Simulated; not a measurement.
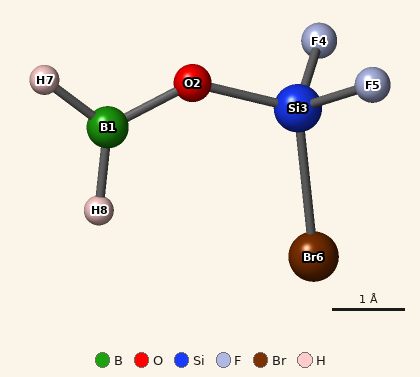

Fig. 1: The structure (ball-and-stick view, seen at a tilt; atoms are numbered from 1 in the order of the input).

**BSiH2BrOF2: one change and its effect**

System: BSiH2BrOF2, SMILES BO[Si](F)(F)Br.
Method of run 1: RKS wB97M-V/def2-SVP.

The geometry comes from this level: PBE0-D4/def2-TZVP. Text and figures count atoms from 1; the logs count them from 0 in places.

### Input, run 1
```yaml
crystal:
  periodic: [false, false, false]
  atoms:
    - {symbol: B, position_ang: [-0.482470, -1.526863, 0.263979]}
    - {symbol: O, position_ang: [0.316083, -0.451646, 0.475891]}
    - {symbol: Si, position_ang: [0.499985, 1.055980, -0.068458]}
    - {symbol: F, position_ang: [0.364947, 2.036361, 1.150682]}
    - {symbol: F, position_ang: [1.956357, 1.196361, -0.638704]}
    - {symbol: Br, position_ang: [-0.937528, 1.603351, -1.604319]}
    - {symbol: H, position_ang: [-0.265605, -2.505251, 0.914553]}
    - {symbol: H, position_ang: [-1.359770, -1.465194, -0.549224]}
basis:
  gaussian: {orbitals: def2-SVP}
hamiltonian: {xc: {name: wB97M-V}}
output: {orbitals: {seedname: orbitals}}
```

Hardware: 4 threads of Oxide Virtual Turin-like, 27 GiB of memory available, shared host.

### Output (run 1)
```
Functional definition: wB97M-V
  parameter omega = 0.3/bohr
  parameter cx = 0.15
  parameter cx01 = 1.007
  parameter cx10 = 0.259
  parameter css00 = 0.443
  parameter css04 = -1.437
  parameter css10 = -4.535
  parameter css20 = -3.390
  parameter css43 = 4.278
  parameter cos00 = 1.000
  parameter cos10 = 1.358
  parameter cos20 = 2.924
  parameter cos21 = -8.812
  parameter cos60 = -1.390
  parameter cos61 = 9.142
  parameter b = 6.0
  parameter c = 0.01
  gx(w, u) = 1 - cx + cx01*u + cx10*w
  gss(w, u) = css00 + css04*u^4 + css10*w + css20*w^2 + css43*w^4*u^3
  gos(w, u) = cos00 + cos10*w + (cos20 + cos21*u)*w^2 + (cos60 + cos61*u)*w^6
  exchange = spin_sum(e_x_unif_sr(omega)*gx(b97_w, b97_u_x)) + cx*exact_x_sr(omega) + exact_x_lr(omega)
  correlation = spin_sum(e_c_pw_mod_same_spin*gss(b97_w, b97_u_same))
      + integral(e_c_pw_mod_opposite_spin*gos(b97_w_opposite, b97_u_opposite)) + vv10(b, c)
1094 factors; integrals over basis functions are off by at most 9.6e-4 eV
269 factors; integrals over basis functions are off by at most 8.8e-6 eV
mean field evaluation 1: about -86091.6266 eV, gradient 5.2e1 eV
mean field evaluation 2: about -86091.4920 eV, gradient 5.6e1 eV
mean field evaluation 4: about -86096.2563 eV, gradient 1.9e0 eV
mean field evaluation 8: about -86096.2959 eV, gradient 1.2e-1 eV
mean field evaluation 16: about -86096.2959 eV, gradient 2.1e-5 eV
mean field -86096.29594808 eV, -3163.9805179264 hartree, gradient 2.1e-5 eV, S^2 0.000000; 0 other end points of the search recorded, 0 dependent functions left out
reference -86096.29598802 eV, -3163.9805193942 hartree; 41, 41 occupied and 75, 75 virtual orbitals, 1094 factors
Total energy: -86096.29598802 eV, -3163.9805193942 hartree
```

Run 2 used a changed input.

### The two runs side by side

| quantity | run 1 | run 2 |
| --- | --- | --- |
| outcome | converged | converged |
| total energy (hartree) | −3163.980519 | −3164.866906 |
| HOMO (eV) | −11.39 | −11.50 |
| LUMO (eV) | 1.03 | 0.57 |
| basis functions | 116 | 447 |
| wall time (shared host) | 5 s | 18 s |

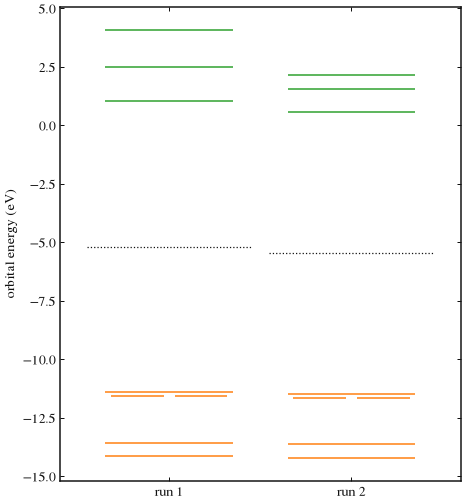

Fig. 2: The five highest filled and three lowest empty orbital energies of the two runs; the dotted lines part filled from empty levels. The HOMO–LUMO gap is 12.42 eV in run 1 and 12.07 eV in run 2.

Which change of the input explains these differences?

The change (lines with − go, lines with + come):
```diff
-  gaussian: {orbitals: def2-SVP}
+  gaussian: {orbitals: "def2-QZVPP.json"}
```

The total energy of run 2 is 556.2 kcal/mol lower, which measures the change of settings and not a stability. The HOMO goes from −11.39 to −11.50 eV. The LUMO goes from 1.03 to 0.57 eV. The basis functions go from 116 to 447. On the same kind of shared host run 2 took about 3.6 times as long.

### Output (run 2)
```
Functional definition: wB97M-V
  parameter omega = 0.3/bohr
  parameter cx = 0.15
  parameter cx01 = 1.007
  parameter cx10 = 0.259
  parameter css00 = 0.443
  parameter css04 = -1.437
  parameter css10 = -4.535
  parameter css20 = -3.390
  parameter css43 = 4.278
  parameter cos00 = 1.000
  parameter cos10 = 1.358
  parameter cos20 = 2.924
  parameter cos21 = -8.812
  parameter cos60 = -1.390
  parameter cos61 = 9.142
  parameter b = 6.0
  parameter c = 0.01
  gx(w, u) = 1 - cx + cx01*u + cx10*w
  gss(w, u) = css00 + css04*u^4 + css10*w + css20*w^2 + css43*w^4*u^3
  gos(w, u) = cos00 + cos10*w + (cos20 + cos21*u)*w^2 + (cos60 + cos61*u)*w^6
  exchange = spin_sum(e_x_unif_sr(omega)*gx(b97_w, b97_u_x)) + cx*exact_x_sr(omega) + exact_x_lr(omega)
  correlation = spin_sum(e_c_pw_mod_same_spin*gss(b97_w, b97_u_same))
      + integral(e_c_pw_mod_opposite_spin*gos(b97_w_opposite, b97_u_opposite)) + vv10(b, c)
1750 factors; their error is unknown
325 factors; integrals over basis functions are off by at most 1.8e-5 eV
mean field evaluation 1: about -86114.8456 eV, gradient 6.1e1 eV
mean field evaluation 2: about -86113.8744 eV, gradient 6.9e1 eV
mean field evaluation 4: about -86120.2960 eV, gradient 2.4e0 eV
mean field evaluation 8: about -86120.3083 eV, gradient 4.1e-2 eV
mean field evaluation 16: about -86120.4157 eV, gradient 3.0e-5 eV
mean field -86120.41573009 eV, -3164.8669035664 hartree, gradient 3.0e-5 eV, S^2 0.000000; 0 other end points of the search recorded, 0 dependent functions left out
reference -86120.41578886 eV, -3164.8669057263 hartree; 41, 41 occupied and 406, 406 virtual orbitals, 1750 factors
Total energy: -86120.41578886 eV, -3164.8669057263 hartree
```
